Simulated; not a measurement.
**C7H5O2Ru···C3H5 (triplet): density, localisation and related maps**

The calculation's input:

```
crystal:
  periodic: [false, false, false]
  atoms:
    - {symbol: Ru, position_ang: [0.481243, 0.698716, 0.185686]}
    - {symbol: C, position_ang: [0.190554, 1.743853, 2.181383]}
    - {symbol: C, position_ang: [1.316416, 0.870936, 2.291405]}
    - {symbol: C, position_ang: [0.847179, -0.484867, 2.108270]}
    - {symbol: C, position_ang: [-0.572450, -0.442992, 1.923614]}
    - {symbol: C, position_ang: [-0.978782, 0.930504, 1.930766]}
    - {symbol: H, position_ang: [0.207786, 2.835514, 2.281486]}
    - {symbol: H, position_ang: [2.351308, 1.173925, 2.489712]}
    - {symbol: H, position_ang: [1.464747, -1.389566, 2.157581]}
    - {symbol: H, position_ang: [-1.226392, -1.307075, 1.755977]}
    - {symbol: H, position_ang: [-2.005193, 1.299913, 1.819662]}
    - {symbol: C, position_ang: [2.037281, 0.404666, -0.795374]}
    - {symbol: O, position_ang: [3.054229, 0.250313, -1.350282]}
    - {symbol: C, position_ang: [-0.077014, 2.006281, -1.014812]}
    - {symbol: O, position_ang: [-0.423119, 2.870524, -1.722508]}
    - {symbol: C, position_ang: [-1.717522, -1.727766, -1.195191]}
    - {symbol: C, position_ang: [-1.029324, -1.030312, -2.189324]}
    - {symbol: C, position_ang: [0.185508, -1.421006, -2.755026]}
    - {symbol: H, position_ang: [-2.680479, -1.365798, -0.806682]}
    - {symbol: H, position_ang: [-1.312355, -2.663849, -0.776251]}
    - {symbol: H, position_ang: [-1.491992, -0.102955, -2.572442]}
    - {symbol: H, position_ang: [0.704166, -2.332199, -2.414249]}
    - {symbol: H, position_ang: [0.674184, -0.816781, -3.533389]}
basis:
  gaussian: {orbitals: def2-TZVP, fitting: {mean_field: def2-universal-jkfit}, initial_orbitals: start.molden}
magnetization: {spin_polarized: true, initial_magnetization: 2}
hamiltonian: {xc: pbe0, dispersion: d4}
scf: {omitted_lower_state_checks: [starts]}
output: {orbitals: {seedname: orbitals}}
```

Run with:

```sh
dft run in.yaml --threads 2 --pin off --events-out ev --progress --plain --max-ram 22528MiB --backend cuda --devices 0, --max-vram 18GiB
```

Geometry: PBE-D4/def2-SVP; core potentials replace the inner electrons of Ru.

All numbers below come from UKS PBE0-D4/def2-TZVP.

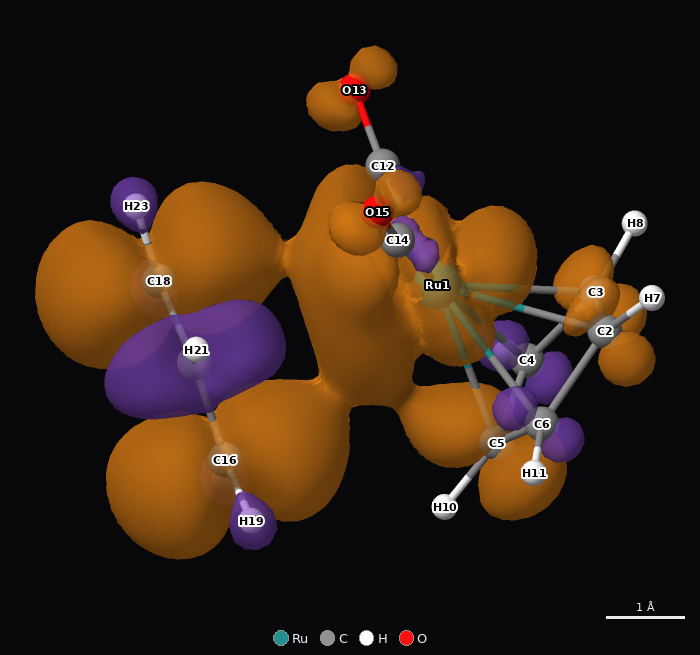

Figure 1. Isosurfaces of the spin density at +0.015 (orange) and −0.015 e/Å³ (purple), seen across its widest extent.

> Which atoms carry the spin?

The unpaired spin (2 electrons) lies mostly on Ru1 (about 0.7), C18 (about 0.5), C16 (about 0.5) and C5 (about 0.1), in electrons by Hirshfeld's partition.

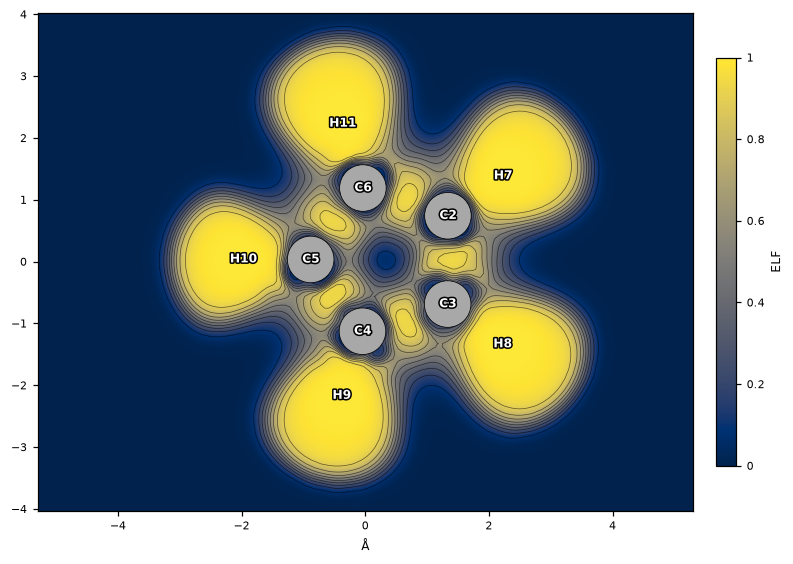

Figure 2. Electron localisation function on the plane of atoms C2, C6 and H11. Grey discs cover the atomic cores.

> Interpret the plot.

Atoms in the plane: C and H.
C–H (1.10 Å): the ELF climbs to about 1 towards the hydrogen, as it does in any bond to H; a covalent bond by its length.
C–C (1.45 Å): the ELF peaks at about 0.95 between the atoms (localised, covalent bonding).

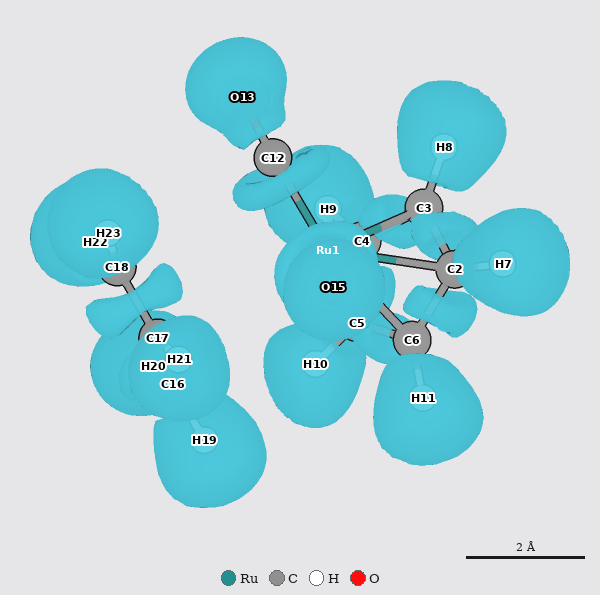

Figure 3. Isosurface of the ELF at 0.75 (cyan), seen at a tilt. Core shells and regions of very low density are left out.

> Identify the bonds, lone pairs and shells in this picture.

At this value the surface marks out seven regions between bonded C–C atoms (shared pairs), ten regions around hydrogen nuclei, two lobes of the valence shell of C pointing towards Ru (polar bonds) and two regions on O in which the atom's valence shell and bonds are merged. Profiles from the grid: C17···Ru1 (3.30 Å): the ELF dips to about 0.05 between them. C–O (1.17 Å): the ELF peaks at about 0.85 between the atoms; a multiple bond.

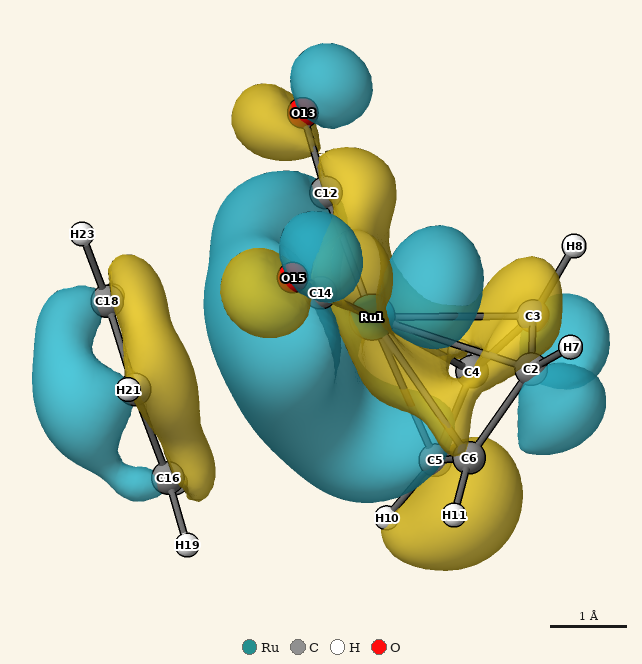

Figure 4. The LUMO (β) at ±0.06 Å⁻³ᐟ² (yellow and cyan are the two phases), seen at a tilt.

> Describe this orbital and give its energy.

It lies mainly on Ru1 (about 55 %), C14 (about 5 %), C12 (about 5 %) and C5 (about 5 %). Its energy is −2.32 eV.

Cost: the PBE0-D4/def2-TZVP single point behind this (23 atoms in its input) took 3.1 s (wall time) on one NVIDIA H100 GPU, with 2 threads of AMD EPYC 7R13. The host and GPU were shared, so the time is rough. The program was a development build.
